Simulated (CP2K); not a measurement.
# SiSe (SMILES [Si][Se]) at SCS-MP2/pob-TZVP (ngrids 4)

Aim: the energy difference between two shapes of SiSe at SCS-MP2/pob-TZVP (ngrids 4), from 2 runs. 

The results are computed with CP2K 2026.2.

4 further runs of the same task are left out: 4 set aside as unsound or not needed. Runs told in other sessions of the task aren't counted.

## Step 1: The structure to begin with

The species is SiSe (2 atoms), meant as a singlet with charge 0. As SMILES, `[Si][Se]`. The coordinates come from a PBE0-D4/def2-TZVP relaxation.

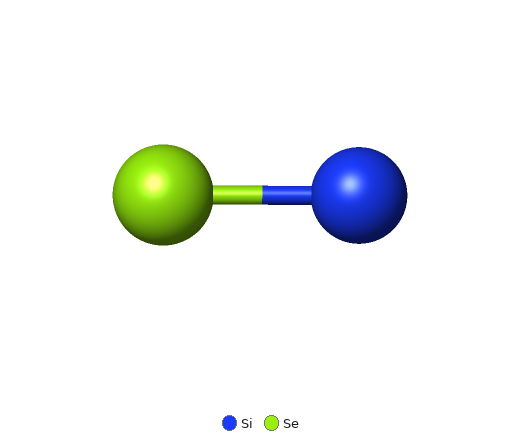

Viewed from a chosen angle; silicon blue, selenium green.

## Step 2: The energy at SCS-MP2/pob-TZVP (ngrids 4)

File job.inp:

```
&GLOBAL
 PROJECT job
 RUN_TYPE ENERGY
 PRINT_LEVEL MEDIUM
&END

&FORCE_EVAL
 METHOD QUICKSTEP
 &DFT
  BASIS_SET_FILE_NAME BASIS_pob
  POTENTIAL_FILE_NAME POTENTIAL
  CHARGE 0
  MULTIPLICITY 1
  &QS
   METHOD GAPW
   EPS_DEFAULT 1.0E-10
  &END
  &MGRID
   CUTOFF 220
   REL_CUTOFF 50
   NGRIDS 4
  &END
  &POISSON
   PERIODIC NONE
   POISSON_SOLVER MULTIPOLE
  &END
  ! self-consistent field
  &SCF
   SCF_GUESS ATOMIC
   EPS_SCF 5.0E-07
   MAX_SCF 150
   ADDED_MOS 10
   &DIAGONALIZATION
    ALGORITHM STANDARD
   &END
   &MIXING
    METHOD DIRECT_P_MIXING
    ALPHA 0.4
   &END
  &END
  ! exchange and correlation
  &XC
   &XC_FUNCTIONAL NONE
   &END
   ! exact exchange
   &HF
    FRACTION 1
    &SCREENING
     EPS_SCHWARZ 1.0E-09
     SCREEN_ON_INITIAL_P F
    &END
    &INTERACTION_POTENTIAL
     POTENTIAL_TYPE COULOMB
    &END
    &MEMORY
     MAX_MEMORY 1050
    &END
   &END
   &WF_CORRELATION
    &MP2
     METHOD DIRECT_CANONICAL
    &END
    SCALE_S 1.2
    SCALE_T 0.333333
    MEMORY 900
   &END
  &END
  ! extra output
  &PRINT
   &MOMENTS
    PERIODIC F
    REFERENCE COM
    MAX_MOMENT 1
   &END
   &MO ON
    ENERGIES T
    OCCUPATION_NUMBERS T
    NDIGITS 6
    &EACH
     QS_SCF 0
    &END
    ADD_LAST NUMERIC
   &END
   &HIRSHFELD OFF
   &END
  &END
 &END
 &SUBSYS
  &CELL
   ABC [angstrom] 7 7 9.1
   PERIODIC NONE
  &END
  &COORD
   UNIT bohr
   Si     0.0000000     0.0000000     0.0594130
   Se     0.0000000     0.0000000     3.9553669
  &END
  &TOPOLOGY
   &CENTER_COORDINATES
   &END
  &END
  &KIND Si
   BASIS_SET pob-TZVP
   POTENTIAL ALL
  &END
  &KIND Se
   BASIS_SET pob-TZVP
   POTENTIAL ALL
  &END
 &END
&END
```

Started as:

```sh
$ OMP_NUM_THREADS=1 cp2k.psmp -i job.inp -o job.out
```

The program printed:

```text
CP2K| version string:                                       CP2K version 2026.2
 CP2K| Input file name                                                   job.inp

 GLOBAL| Basis set file name                                           BASIS_pob
 GLOBAL| Potential file name                                           POTENTIAL
 GLOBAL| Coordinate file name                                      __STD_INPUT__
 GLOBAL| Method name                                                        CP2K
 GLOBAL| Project name                                                        job
 GLOBAL| Run type                                                         ENERGY
 GLOBAL| FFT library                                                       FFTW3
 GLOBAL| Diagonalization library                                       ScaLAPACK
 GLOBAL| Global print level                                               MEDIUM
 GLOBAL| Total number of message passing processes                             1
 GLOBAL| Number of threads for this process                                    1
 GLOBAL| CPU model name                                                  UNKNOWN

 CELL| Volume [angstrom^3]:                                           445.900000
 CELL| Vector a [angstrom]:       7.000     0.000     0.000   |a| =     7.000000
 CELL| Vector b [angstrom]:       0.000     7.000     0.000   |b| =     7.000000
 CELL| Vector c [angstrom]:       0.000     0.000     9.100   |c| =     9.100000
 CELL| Angle (b,c), alpha [degree]:                                    90.000000
 CELL| Angle (a,c), beta  [degree]:                                    90.000000
 CELL| Angle (a,b), gamma [degree]:                                    90.000000
 CELL| Numerically orthorhombic:                                             YES
 CELL| Periodicity                                                          NONE

 GENERATE|  Preliminary Number of Bonds generated:                             0
 GENERATE|  Achieved consistency in connectivity generation.

 PW_GRID| Information for grid number                                          1
 PW_GRID| Cutoff [a.u.]                                                     38.4
 PW_GRID| spherical cutoff:                                                   NO
 PW_GRID|   Bounds   1              0      49                Points:          50
 PW_GRID|   Bounds   2              0      49                Points:          50
 PW_GRID|   Bounds   3              0      49                Points:          50
 PW_GRID| Volume element (a.u.^3)  0.2407E-01     Volume (a.u.^3)      3009.0824
 PW_GRID| Grid span                                                    HALFSPACE

 DFT| Spin restricted Kohn-Sham (RKS) calculation                            RKS
 DFT| Multiplicity                                                             1
 DFT| Number of spin states                                                    1
 DFT| Charge                                                                   0
 DFT| Self-interaction correction (SIC)                                       NO
 DFT| Cutoffs: density                                              1.000000E-10
 DFT|          gradient                                             1.000000E-10
 DFT|          tau                                                  1.000000E-10
 DFT|          cutoff_smoothing_range                               0.000000E+00
 DFT| XC density smoothing                                                  NONE
 DFT| XC derivatives                                                          PW

 FUNCTIONAL| NO EXCHANGE-CORRELATION FUNCTIONAL USED.

 QS| Method:                                                                GAPW
 QS| Density plane wave grid type                        NON-SPHERICAL FULLSPACE
 QS| Number of grid levels:                                                    4
 QS| Density cutoff [a.u.]:                                                110.0
 QS| Multi grid cutoff [a.u.]: 1) grid level                               110.0
 QS|                           2) grid level                                36.7
 QS|                           3) grid level                                12.2
 QS|                           4) grid level                                 4.1
 QS| Grid level progression factor:                                          3.0
 QS| Relative density cutoff [a.u.]:                                        25.0
 QS| Interaction thresholds: eps_pgf_orb:                                1.0E-05
 QS|                         eps_filter_matrix:                          0.0E+00
 QS|                         eps_core_charge:                            1.0E-12
 QS|                         eps_rho_gspace:                             1.0E-10
 QS|                         eps_rho_rspace:                             1.0E-10
 QS|                         eps_gvg_rspace:                             1.0E-05
 QS|                         eps_ppl:                                    1.0E-02
 QS|                         eps_ppnl:                                   1.0E-07
 QS| GAPW|      One center basis from orbital basis primitives
 QS| GAPW|                   eps_fit:                                    1.0E-04
 QS| GAPW|                   eps_iso:                                    1.0E-12
 QS| GAPW|                   eps_svd:                                    1.0E-08
 QS| GAPW|                   eps_cpc:                                    1.0E-10
 QS| GAPW|   atom-r-grid: quadrature:                                     GC_LOG
 QS| GAPW|      atom-s-grid:  max l :                                          4
 QS| GAPW|      max_l_rho0 :                                                   2

 ATOMIC KIND INFORMATION
[... 153 lines left out ...]
  Step     Update method      Time    Convergence         Total energy    Change
[... 1 line left out ...]
  Decoupling Energy:                                               0.0000021233
[... 1 line left out ...]
 POWELL| Error in trust region
[... 2 lines left out ...]
  Decoupling Energy:                                               0.0002778618
[... 1 line left out ...]
  Decoupling Energy:                                               0.0003849505
[... 1 line left out ...]
  Decoupling Energy:                                               0.0003620900
[... 1 line left out ...]
  Decoupling Energy:                                               0.0003209325
[... 1 line left out ...]
  Decoupling Energy:                                               0.0002868636
[... 1 line left out ...]
  Decoupling Energy:                                               0.0002622338
[... 1 line left out ...]
  Decoupling Energy:                                               0.0002450636
[... 1 line left out ...]
  Decoupling Energy:                                               0.0002331848
[... 1 line left out ...]
  Decoupling Energy:                                               0.0002051110
[... 1 line left out ...]
  Decoupling Energy:                                               0.0002053085
[... 1 line left out ...]
  Decoupling Energy:                                               0.0002051478
[... 1 line left out ...]
  Decoupling Energy:                                               0.0002052753
    13 DIIS/Diag.  0.20E-04    0.2     0.00004938     -2688.6720740407 -6.66E-09
  Decoupling Energy:                                               0.0002053187
    14 DIIS/Diag.  0.84E-05    0.2     0.00001574     -2688.6720740419 -1.26E-09
  Decoupling Energy:                                               0.0002053054
    15 DIIS/Diag.  0.17E-05    0.2     0.00000554     -2688.6720740420 -8.23E-11
  Decoupling Energy:                                               0.0002053103
    16 DIIS/Diag.  0.64E-06    0.2     0.00000199     -2688.6720740420 -1.18E-11
  Decoupling Energy:                                               0.0002053090
    17 DIIS/Diag.  0.12E-06    0.2     0.00000022     -2688.6720740420  5.46E-12

  *** SCF run converged in    17 steps ***

  Electronic density on regular grids:        -24.9328732653       23.0671267347
  Core density on regular grids:               48.0000000000        0.0000000000
  Hard and soft densities (Lebedev):          -49.4733473209      -26.4062234078
  Total Rho_soft + Rho1_hard - Rho1_soft      -47.9999971783
  Total charge density (r-space):               0.0000028217
  Total Rho_soft + Rho0_soft (g-space):         0.0000006932

  Overlap energy of the core charge distribution:               0.00000089114683
  Self energy of the core charge distribution:               -765.07526859885138
  Core Hamiltonian energy:                                  -2104.71334667239580
  Hartree energy:                                              84.58964417875011
  Exchange-correlation energy:                                  0.00000000000000
  Hartree-Fock Exchange energy:                              -105.79781691285386

  GAPW| Exc from hard and soft atomic rho1:                     0.00000000000000
  GAPW| local Eh = 1 center integrals:                        202.32471307217486

  Total energy:                                             -2688.67207404202964

 MO| EIGENVALUES AND OCCUPATION NUMBERS
 MO|
 MO|  Index      Eigenvalue [a.u.]        Eigenvalue [eV]             Occupation
 MO|      1            -460.881277          -12541.217343               2.000000
 MO|      2             -68.824344           -1872.805645               2.000000
 MO|      3             -60.683544           -1651.283219               2.000000
[... 30 lines of this table left out ...]
 MO|     34               0.538881              14.663697               0.000000
 MO| Sum:                                                              48.000000
 MO| E(Fermi):           -0.366067 a.u.         -9.961177 eV
 MO| Band gap:            0.393570 a.u.         10.709588 eV

 !-----------------------------------------------------------------------------!
                     Mulliken Population Analysis

 #  Atom  Element  Kind  Atomic population                           Net charge
       1     Si       1         13.246453                              0.753547
       2     Se       2         34.753547                             -0.753547
 # Total charge                             48.000000                 -0.000000

 !-----------------------------------------------------------------------------!

 ELECTRIC/MAGNETIC MOMENTS
  Reference Point [Bohr]              6.61404147      6.61404147      9.52405044
  Charges
    Electronic=    -48.00000000    Core=    48.00000000    Total=    -0.00000000
  Dipoles are based on the traditional operator.
  Dipole moment [Debye]
    X=  0.1052745E-08 Y=  0.1052711E-08 Z= -0.2037683E+01  Total=      2.0376828

 MP2 section
 -----------

  Used number of processes per group:                                          1
  Maximum allowed memory usage per MPI process:                       900.00 MiB
  Available memory per MPI process for MP2:                           329.00 MiB

  Canonical Direct Methods:
  Maximum used batch size:                                                    24
  Number of integral recomputations:                                           1

  Total MP2 Time=                                                       1.343990
  MP2 Coulomb Energy =                                         -0.36685927404363
  MP2 Exchange Energy =                                         0.20335477503107
  MP2 Energy SO component (singlet) =                          -0.36685927404363
  MP2 Energy SS component (triplet) =                          -0.16350449901256
  Scaling factor SO                 =                           1.20000000000000
  Scaling factor SS                 =                           0.33333300000000
  Second order perturbation energy  =                          -0.49473257402172

 ENERGY| Total FORCE_EVAL ( QS ) energy [hartree]          -2689.166806616051417

 MEMORY| Estimated peak process memory [MiB]                                 330

 -------------------------------------------------------------------------------
 ----                             MULTIGRID INFO                            ----
 -------------------------------------------------------------------------------
 count for grid        1:          14594          cutoff [a.u.]          110.00
 count for grid        2:            698          cutoff [a.u.]           36.67
 count for grid        3:            192          cutoff [a.u.]           12.22
 count for grid        4:             12          cutoff [a.u.]            4.07
 total gridlevel count  :          15496

 -------------------------------------------------------------------------------
 -                                                                             -
 -                                T I M I N G                                  -
 -                                                                             -
 -------------------------------------------------------------------------------
 SUBROUTINE                       CALLS  ASD         SELF TIME        TOTAL TIME
                                MAXIMUM       AVERAGE  MAXIMUM  AVERAGE  MAXIMUM
 CP2K                                 1  1.0    0.015    0.015    8.609    8.609
 qs_energies                          1  2.0    0.000    0.000    8.453    8.453
 scf_env_do_scf                       1  3.0    0.000    0.000    7.058    7.058
 scf_env_do_scf_inner_loop           17  4.0    0.001    0.001    7.057    7.057
 qs_ks_update_qs_env                 17  5.0    0.000    0.000    6.595    6.595
 rebuild_ks_matrix                   17  6.0    0.000    0.000    6.594    6.594
 qs_ks_build_kohn_sham_matrix        17  7.0    0.002    0.002    6.594    6.594
 hfx_ks_matrix                       17  8.0    0.000    0.000    5.307    5.307
 integrate_four_center               17  9.0    0.003    0.003    5.306    5.306
 integrate_four_center_main          17 10.0    0.002    0.002    2.594    2.594
 integrate_four_center_bin           17 11.0    2.593    2.593    2.593    2.593
 calc_screening_functions             1 10.0    0.748    0.748    1.480    1.480
 powell_optimize                1367632 11.0    1.381    1.381    1.381    1.381
 mp2_main                             1  3.0    0.000    0.000    1.345    1.345
 mp2_direct_energy                    1  4.0    0.000    0.000    1.344    1.344
 -------------------------------------------------------------------------------

 -------------------------------------------------------------------------------
```

It took 9 s on 1 thread of Arm Neoverse V2, shared host; peak memory 0.34 GiB.

[end of part 1 of 2]
